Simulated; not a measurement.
**NaMo16: nudged elastic band (part 1 of 3)**

The run: nudged elastic band of NaMo16 (defect cell, 17 atoms in the cell). Method and program: DFT PBE, scalar-relativistic, plane waves, PAW, no spin polarisation.

It belongs to a series of runs on one base structure; here: band between the two ends.

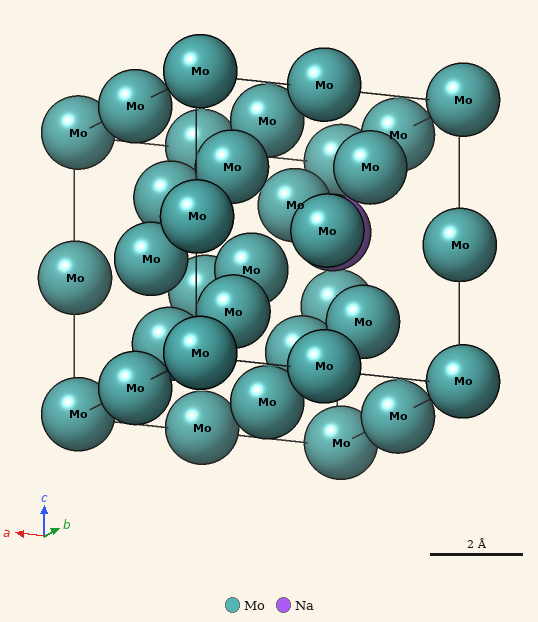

**Figure 1.** The structure as given in the input (spheres-only view of the cell of the calculation, seen at an oblique angle). An atom can appear more than once, as a periodic image.

Input:
```yaml
crystal:
  lattice:
    - [6.3, 0.0, 0.0]
    - [0.0, 6.3, 0.0]
    - [0.0, 0.0, 6.3]
  atoms:
    - { symbol: Mo, position: [-0.01420768, 0.00071979, 0.01302683] }
    - { symbol: Mo, position: [0.51418321, 0.00070495, 0.01303082] }
    - { symbol: Mo, position: [0.00122208, 0.50088161, -0.00413902] }
    - { symbol: Mo, position: [-0.00189544, 0.00099628, 0.49620406] }
    - { symbol: Mo, position: [0.24998875, 0.25218471, 0.25210057] }
    - { symbol: Mo, position: [0.49874668, 0.50087473, -0.00413344] }
    - { symbol: Mo, position: [0.50186875, 0.00100015, 0.49620637] }
    - { symbol: Mo, position: [0.7499976, 0.23666918, 0.23507036] }
    - { symbol: Mo, position: [-0.05941999, 0.5010869, 0.4603414] }
    - { symbol: Mo, position: [0.24998439, 0.74968205, 0.25233383] }
    - { symbol: Mo, position: [0.25000034, 0.1913894, 0.78820734] }
    - { symbol: Mo, position: [0.55938498, 0.50106376, 0.46033176] }
    - { symbol: Mo, position: [0.74998309, 0.76511195, 0.23508182] }
    - { symbol: Mo, position: [0.74998303, 0.2490309, 0.75186314] }
    - { symbol: Mo, position: [0.24997621, 0.81014344, 0.78737378] }
    - { symbol: Mo, position: [0.74999014, 0.7528064, 0.75193782] }
    - { symbol: Na, position: [0.24998476, 0.50025859, 0.62402036] }
basis:
  ecutwfc: 420.0
kpoints:
  mp_grid: { grid: [3, 3, 3] }
hamiltonian:
  xc: pbe
scf:
  occupations: { method: gaussian, width: 0.05 }
  lower_state_search: "off"
neb:
  images: 5
  f_tol: 0.05
  initial_path: idpp
  max_iterations: 43
  final_atoms:
    - { symbol: Mo, position: [-0.01424482, -0.01431935, 0.00011784] }
    - { symbol: Mo, position: [0.51422362, -0.01425325, 0.00011711] }
    - { symbol: Mo, position: [-0.00183698, 0.50254334, -6.393e-05] }
    - { symbol: Mo, position: [0.00130011, 0.00290879, 0.50004769] }
    - { symbol: Mo, position: [0.24989154, 0.21118349, 0.19097669] }
    - { symbol: Mo, position: [0.50184113, 0.50253058, -6.586e-05] }
    - { symbol: Mo, position: [0.49877956, 0.00286627, 0.50004721] }
    - { symbol: Mo, position: [0.74996687, 0.24686605, 0.24805671] }
    - { symbol: Mo, position: [-0.05928294, 0.53826535, 0.49978475] }
    - { symbol: Mo, position: [0.25002522, 0.74652589, 0.25136111] }
    - { symbol: Mo, position: [0.2498865, 0.21063618, 0.80961656] }
    - { symbol: Mo, position: [0.55958045, 0.53854298, 0.49977979] }
    - { symbol: Mo, position: [0.75005817, 0.76374341, 0.23571006] }
    - { symbol: Mo, position: [0.74996487, 0.24689001, 0.75195461] }
    - { symbol: Mo, position: [0.25002484, 0.74661155, 0.74879869] }
    - { symbol: Mo, position: [0.75005746, 0.76361606, 0.76424911] }
    - { symbol: Na, position: [0.250371, 0.37479385, 0.50073714] }
  order_check: true
```

Hardware: 4 threads of Intel Xeon (Sapphire Rapids), 16 GiB of memory available, shared host.

Launch command:
```bash
dft run input.yaml --threads 4 --pin off --max-ram 10240MiB --backend cpu --events-out ev --progress --plain --runs-dir out
```

Log:
```
Warning: neb: disabling space-group detection — the band's intermediate images generally break the endpoint symmetry, so no spatial operation reduces the k-mesh or symmetrises the density, except that a semilocal band can use its path's symmetry ahead of convergence; time reversal is kept, so that k and −k are solved as one point where they differ and the mesh holds both, and exact exchange and, on two spinor components, a DFT+U term hold to it where the run has them: on two components no moment then forms, and a state that bears one, which a typed moment (crystal.atoms[].spin; refused beside efield: under a hybrid functional) reaches, can lie lower, under hf by electronvolts; crystal.symmetry.detect: false (a key that needs symmetry detection or time reversal refuses this as the deck is read) with time_reversal: false beside it drops time reversal too
Engine: dft, x86_64-unknown-linux-gnu
Pseudopotentials: kind: paw
Pseudopotential: Mo, paw, valence charge 14, recommended cutoff 420 eV (normal), Mo.paw
Pseudopotential: Na, paw, valence charge 9, recommended cutoff 420 eV (normal), Na.paw
Functional definition: PBE
  parameter kappa = 0.804
  parameter beta = 0.06672455060314922
  exchange = pbe_x(kappa = kappa, mu = beta*pi^2/3)
  correlation = pbe_c(beta = beta)
parallel-image band execution: 2 concurrent image workers
NEB image 0
Crystal: 17 atoms, lattice volume = 250.047 Å³
Basis set: ecut = 420 eV, 4945 PW (Γ), exchange–correlation on 90×90×90 points (8 copies of the dense FFT grid, shifted against one another)
Bands: 140, of which v1, the nominal top of the filled ones, is band 117 counted from 1 (116 counted from 0)
Symmetry: 1 space group operations
k-points: 14 of 27 (time reversal used)
Non-local potential: Mo, projectors of the file, l = 0: 3, l = 1: 2, l = 2: 2, l = 3: 1
Non-local potential: Na, projectors of the file, l = 0: 3, l = 1: 2, l = 2: 1
PAW form: soft (Blöchl's): semilocal exchange-correlation on the pseudo side does not see the compensation charge
PAW one-centre angular grid: Mo, 590 points (default); XC on 64 Gauss nodes
PAW one-centre angular grid: Na, 110 points (default); XC on 64 Gauss nodes
Initial density: superposition of atomic densities (neutral atoms: chi_scale 0, normalization atom), corrected by the library's trained network
Initial wavefunctions: pseudopotential atomic-orbital guess
Functional: x = pbe(κ = 0.804, μ = 0.2195149727645171), c = pbe(β = 0.06672455060314922)
SCF iter   1: F=—  HF=-80771.676807 eV  |F-HF|=—  |Δ(HF+E_count)|=         —  Δρ=1.30e-2  dr2=1.37e0  ethr=1.77e-3  ⟨swp⟩=4.4  Hψ=6312  notcnv=0  defer=4
preconditioner: auto → Kerker (q_TF=auto, 2.696 Å⁻¹)  [metal: Δε(μ)=0.019 eV  Ē_g=4.370 eV  σ=0.050 eV  W_gap=0.20  n_scr=80 (ndim 8)  ℏωp=23.1 eV  f_vac=0.000  D(μ)=5.77/eV (n_scr^D=32)]
SCF iter   2: F=—  HF=-80771.579385 eV  |F-HF|=—  |Δ(HF+E_count)|=   9.74e-2  Δρ=6.32e-3  dr2=3.52e-1  ethr=5.86e-4  ⟨swp⟩=1.0  Hψ=2254  notcnv=0  defer=33
SCF iter   3: F=—  HF=-80771.545617 eV  |F-HF|=—  |Δ(HF+E_count)|=   3.38e-2  Δρ=1.07e-3  dr2=7.02e-3  ethr=1.51e-4  ⟨swp⟩=2.0  Hψ=2380  notcnv=0  defer=160
SCF iter   4: F=—  HF=-80771.544423 eV  |F-HF|=—  |Δ(HF+E_count)|=   1.19e-3  Δρ=2.71e-4  dr2=2.60e-4  ethr=3.01e-6  ⟨swp⟩=2.0  Hψ=3160  notcnv=0  defer=160
SCF iter   5: F=—  HF=-80771.544368 eV  |F-HF|=—  |Δ(HF+E_count)|=   5.48e-5  Δρ=8.00e-5  dr2=1.58e-5  ethr=1.11e-7  ⟨swp⟩=2.0  Hψ=3160  notcnv=0  defer=160
SCF iter   6: F=—  HF=-80771.544067 eV  |F-HF|=—  |Δ(HF+E_count)|=   3.01e-4  Δρ=1.62e-5  dr2=6.95e-7  ethr=6.78e-9  ⟨swp⟩=2.0  Hψ=3350  notcnv=0  defer=195
SCF iter   7: F=-80771.544067 eV  HF=-80771.544067 eV  |F-HF|=1.62e-8  |Δ(HF+E_count)|=   9.71e-8  Δρ=3.41e-6  dr2=3.26e-8  ethr=4.29e-11  ⟨swp⟩=4.0  Hψ=5962  notcnv=0
SCF 1 converged in 7 iterations: F = -80771.544067 eV  dr2 = 3.26e-8
  greatest PAW one-centre occupation: 1.003 electrons in one spin orbital (limit 2), on the Na atom at site 16 (counted from 0), in its partial waves of l = 1
NSCF: frozen V_eff on 14 k-points
NEB image 6
SCF iter   1: F=—  HF=-80771.676894 eV  |F-HF|=—  |Δ(HF+E_count)|=         —  Δρ=1.30e-2  dr2=1.37e0  ethr=1.77e-3  ⟨swp⟩=4.4  Hψ=6321  notcnv=0  defer=4
preconditioner: auto → Kerker (q_TF=auto, 2.696 Å⁻¹)  [metal: Δε(μ)=0.000 eV  Ē_g=4.370 eV  σ=0.050 eV  W_gap=0.00  n_scr=80 (ndim 8)  ℏωp=23.1 eV  f_vac=0.000  D(μ)=5.77/eV (n_scr^D=32)]
SCF iter   2: F=—  HF=-80771.579401 eV  |F-HF|=—  |Δ(HF+E_count)|=   9.75e-2  Δρ=6.32e-3  dr2=3.52e-1  ethr=5.86e-4  ⟨swp⟩=1.0  Hψ=2254  notcnv=0  defer=33
SCF iter   3: F=—  HF=-80771.545632 eV  |F-HF|=—  |Δ(HF+E_count)|=   3.38e-2  Δρ=1.07e-3  dr2=7.02e-3  ethr=1.51e-4  ⟨swp⟩=2.0  Hψ=2370  notcnv=0  defer=160
SCF iter   4: F=—  HF=-80771.544437 eV  |F-HF|=—  |Δ(HF+E_count)|=   1.20e-3  Δρ=2.71e-4  dr2=2.59e-4  ethr=3.01e-6  ⟨swp⟩=2.0  Hψ=3160  notcnv=0  defer=160
SCF iter   5: F=—  HF=-80771.544372 eV  |F-HF|=—  |Δ(HF+E_count)|=   6.53e-5  Δρ=8.01e-5  dr2=1.58e-5  ethr=1.11e-7  ⟨swp⟩=2.0  Hψ=3160  notcnv=0  defer=160
SCF iter   6: F=—  HF=-80771.544091 eV  |F-HF|=—  |Δ(HF+E_count)|=   2.81e-4  Δρ=1.62e-5  dr2=6.90e-7  ethr=6.78e-9  ⟨swp⟩=2.0  Hψ=3350  notcnv=0  defer=195
SCF iter   7: F=-80771.544091 eV  HF=-80771.544091 eV  |F-HF|=1.61e-8  |Δ(HF+E_count)|=   9.53e-8  Δρ=3.41e-6  dr2=3.25e-8  ethr=4.29e-11  ⟨swp⟩=4.0  Hψ=5962  notcnv=0
SCF 2 converged in 7 iterations: F = -80771.544091 eV  dr2 = 3.25e-8
NSCF: frozen V_eff on 14 k-points
NEB end point (image 0): max|allowed force component| = 1.108e-2 eV/Å (the criterion of neb.relax_end_points is 1.000e-2)
NEB end point (image 6): max|allowed force component| = 5.593e-3 eV/Å (the criterion of neb.relax_end_points is 1.000e-2)
NEB image 1
SCF iter   1: F=—  HF=-80771.482726 eV  |F-HF|=—  |Δ(HF+E_count)|=         —  Δρ=1.33e-2  dr2=1.55e0  ethr=1.77e-3  ⟨swp⟩=4.1  Hψ=6323  notcnv=0  defer=1
preconditioner: auto → Kerker (q_TF=auto, 2.696 Å⁻¹)  [metal: Δε(μ)=0.024 eV  Ē_g=4.365 eV  σ=0.050 eV  W_gap=0.25  n_scr=80 (ndim 8)  ℏωp=23.1 eV  f_vac=0.000  D(μ)=8.91/eV (n_scr^D=80)]
SCF iter   2: F=—  HF=-80771.379708 eV  |F-HF|=—  |Δ(HF+E_count)|=   1.03e-1  Δρ=6.58e-3  dr2=4.18e-1  ethr=6.65e-4  ⟨swp⟩=1.0  Hψ=2254  notcnv=0  defer=33
SCF iter   3: F=—  HF=-80771.341919 eV  |F-HF|=—  |Δ(HF+E_count)|=   3.78e-2  Δρ=1.05e-3  dr2=7.19e-3  ethr=1.79e-4  ⟨swp⟩=2.0  Hψ=2271  notcnv=0  defer=160
SCF iter   4: F=—  HF=-80771.340776 eV  |F-HF|=—  |Δ(HF+E_count)|=   1.14e-3  Δρ=2.79e-4  dr2=2.45e-4  ethr=3.08e-6  ⟨swp⟩=2.0  Hψ=3150  notcnv=0  defer=160
SCF iter   5: F=—  HF=-80771.340723 eV  |F-HF|=—  |Δ(HF+E_count)|=   5.33e-5  Δρ=8.22e-5  dr2=1.73e-5  ethr=1.05e-7  ⟨swp⟩=2.0  Hψ=3150  notcnv=0  defer=160
SCF iter   6: F=—  HF=-80771.340401 eV  |F-HF|=—  |Δ(HF+E_count)|=   3.22e-4  Δρ=1.66e-5  dr2=6.87e-7  ethr=7.44e-9  ⟨swp⟩=2.0  Hψ=3352  notcnv=0  defer=216
SCF iter   7: F=-80771.340401 eV  HF=-80771.340401 eV  |F-HF|=4.01e-8  |Δ(HF+E_count)|=   9.41e-8  Δρ=3.57e-6  dr2=5.74e-8  ethr=4.29e-11  ⟨swp⟩=4.0  Hψ=5955  notcnv=0
SCF 3 converged in 7 iterations: F = -80771.340401 eV  dr2 = 5.74e-8
[...]
  greatest PAW one-centre occupation: 1.007 electrons in one spin orbital (limit 2), on the Na atom at site 16 (counted from 0), in its partial waves of l = 1
NEB image 2
preconditioner: auto → Kerker (q_TF=auto, 2.696 Å⁻¹)  [metal: Δε(μ)=0.005 eV  Ē_g=4.363 eV  σ=0.050 eV  W_gap=0.06  n_scr=80 (ndim 8)  ℏωp=23.1 eV  f_vac=0.000  D(μ)=11.54/eV (n_scr^D=92)]
  greatest PAW one-centre occupation: 1.010 electrons in one spin orbital (limit 2), on the Na atom at site 16 (counted from 0), in its partial waves of l = 1
NEB image 3
preconditioner: auto → Kerker (q_TF=auto, 2.696 Å⁻¹)  [metal: Δε(μ)=0.007 eV  Ē_g=4.361 eV  σ=0.050 eV  W_gap=0.08  n_scr=80 (ndim 8)  ℏωp=23.1 eV  f_vac=0.000  D(μ)=10.53/eV (n_scr^D=80)]
  greatest PAW one-centre occupation: 1.011 electrons in one spin orbital (limit 2), on the Na atom at site 16 (counted from 0), in its partial waves of l = 1
NEB image 4
preconditioner: auto → Kerker (q_TF=auto, 2.696 Å⁻¹)  [metal: Δε(μ)=0.006 eV  Ē_g=4.363 eV  σ=0.050 eV  W_gap=0.06  n_scr=80 (ndim 8)  ℏωp=23.1 eV  f_vac=0.000  D(μ)=11.54/eV (n_scr^D=92)]
NEB image 5
preconditioner: auto → Kerker (q_TF=auto, 2.696 Å⁻¹)  [metal: Δε(μ)=0.023 eV  Ē_g=4.365 eV  σ=0.050 eV  W_gap=0.24  n_scr=80 (ndim 8)  ℏωp=23.1 eV  f_vac=0.000  D(μ)=8.94/eV (n_scr^D=80)]
NEB iter   1: max|band force component| = 2.332e0 eV/Å  barrier→ = 0.7136 eV  barrier← = 0.7137 eV  Δτ_max = 0.1128 Å  (52 SCF iters)
NEB image 1
Initial density: handed on by an earlier stage of this run
Initial wavefunctions: those handed on with the density
preconditioner: auto → Kerker (q_TF=auto, 2.696 Å⁻¹)  [metal: Δε(μ)=0.030 eV  Ē_g=4.366 eV  σ=0.050 eV  W_gap=0.33  n_scr=80 (ndim 8)  ℏωp=23.1 eV  f_vac=0.000  D(μ)=8.07/eV (n_scr^D=56)]
  greatest PAW one-centre occupation: 1.005 electrons in one spin orbital (limit 2), on the Na atom at site 16 (counted from 0), in its partial waves of l = 1
NEB image 2
preconditioner: auto → Kerker (q_TF=auto, 2.696 Å⁻¹)  [metal: Δε(μ)=0.005 eV  Ē_g=4.364 eV  σ=0.050 eV  W_gap=0.05  n_scr=80 (ndim 8)  ℏωp=23.1 eV  f_vac=0.000  D(μ)=10.39/eV (n_scr^D=80)]
NEB image 3
preconditioner: auto → Kerker (q_TF=auto, 2.696 Å⁻¹)  [metal: Δε(μ)=0.010 eV  Ē_g=4.364 eV  σ=0.050 eV  W_gap=0.12  n_scr=80 (ndim 8)  ℏωp=23.1 eV  f_vac=0.000  D(μ)=11.23/eV (n_scr^D=92)]
  greatest PAW one-centre occupation: 1.008 electrons in one spin orbital (limit 2), on the Na atom at site 16 (counted from 0), in its partial waves of l = 1
NEB image 4
preconditioner: auto → Kerker (q_TF=auto, 2.696 Å⁻¹)  [metal: Δε(μ)=0.006 eV  Ē_g=4.364 eV  σ=0.050 eV  W_gap=0.06  n_scr=80 (ndim 8)  ℏωp=23.1 eV  f_vac=0.000  D(μ)=10.38/eV (n_scr^D=80)]
NEB image 5
preconditioner: auto → Kerker (q_TF=auto, 2.696 Å⁻¹)  [metal: Δε(μ)=0.029 eV  Ē_g=4.366 eV  σ=0.050 eV  W_gap=0.32  n_scr=80 (ndim 8)  ℏωp=23.1 eV  f_vac=0.000  D(μ)=8.08/eV (n_scr^D=56)]
NEB iter   2: max|band force component| = 8.540e-1 eV/Å  barrier→ = 0.3473 eV  barrier← = 0.3473 eV  Δτ_max = 0.0663 Å  (40 SCF iters)
[... from here on the SCF iterations and repeated set-up lines of each step are left out, up to the last step ...]
NEB image 1
NEB image 2
NEB image 3
NEB image 4
NEB image 5
NEB iter   3: max|band force component| = 3.889e-1 eV/Å  barrier→ = 0.2162 eV  barrier← = 0.2163 eV  CI = image 3  Δτ_max = 0.0440 Å  (35 SCF iters)
NEB image 1
NEB image 2
NEB image 3
NEB image 4
NEB image 5
NEB iter   4: max|band force component| = 3.381e-1 eV/Å  barrier→ = 0.1749 eV  barrier← = 0.1749 eV  CI = image 3  Δτ_max = 0.0974 Å  (30 SCF iters)
NEB image 1
NEB image 2
NEB image 3
NEB image 4
NEB image 5
NEB iter   5: max|band force component| = 5.127e-1 eV/Å  barrier→ = 0.1233 eV  barrier← = 0.1233 eV  CI = image 3  Δτ_max = 0.0495 Å  (31 SCF iters)
NEB image 1
NEB image 2
NEB image 3
NEB image 4
NEB image 5
NEB iter   6: max|band force component| = 2.501e-1 eV/Å  barrier→ = 0.1010 eV  barrier← = 0.1010 eV  CI = image 3  Δτ_max = 0.0860 Å  (32 SCF iters)
NEB image 1
NEB image 2
NEB image 3
NEB image 4
NEB image 5
NEB iter   7: max|band force component| = 2.982e-1 eV/Å  barrier→ = 0.0901 eV  barrier← = 0.0901 eV  CI = image 3  Δτ_max = 0.0436 Å  (33 SCF iters)
NEB image 1
NEB image 2
NEB image 3
NEB image 4
NEB image 5
NEB iter   8: max|band force component| = 1.300e-1 eV/Å  barrier→ = 0.0795 eV  barrier← = 0.0795 eV  CI = image 3  Δτ_max = 0.0877 Å  (30 SCF iters)
NEB image 1
NEB image 2
NEB image 3
NEB image 4
NEB image 5
NEB iter   9: max|band force component| = 8.182e-1 eV/Å  barrier→ = 0.1450 eV  barrier← = 0.1450 eV  CI = image 1  Δτ_max = 0.0436 Å  (33 SCF iters)
NEB image 1
NEB image 2
NEB image 3
NEB image 4
NEB image 5
NEB iter  10: max|band force component| = 1.969e-1 eV/Å  barrier→ = 0.0775 eV  barrier← = 0.0775 eV  CI = image 3  Δτ_max = 0.0866 Å  (31 SCF iters)
NEB image 1
NEB image 2
NEB image 3
NEB image 4
NEB image 5
NEB iter  11: max|band force component| = 1.823e-1 eV/Å  barrier→ = 0.0740 eV  barrier← = 0.0740 eV  CI = image 3  Δτ_max = 0.0328 Å  (31 SCF iters)
NEB image 1
preconditioner: auto → Kerker (q_TF=auto, 2.696 Å⁻¹)  [metal: Δε(μ)=0.050 eV  Ē_g=4.367 eV  σ=0.050 eV  W_gap=0.47  n_scr=80 (ndim 8)  ℏωp=23.1 eV  f_vac=0.000  D(μ)=6.07/eV (n_scr^D=32)]
NEB image 2
preconditioner: auto → Kerker (q_TF=auto, 2.696 Å⁻¹)  [metal: Δε(μ)=0.040 eV  Ē_g=4.353 eV  σ=0.050 eV  W_gap=0.42  n_scr=80 (ndim 8)  ℏωp=23.1 eV  f_vac=0.000  D(μ)=10.78/eV (n_scr^D=80)]
```

Time and hardware: the PBE path search behind this (17 atoms in its input) took 16 min (wall time) on 4 threads of Intel Xeon Platinum 8488C (Sapphire Rapids). The machine was shared, so the time is rough. The program was a development build.
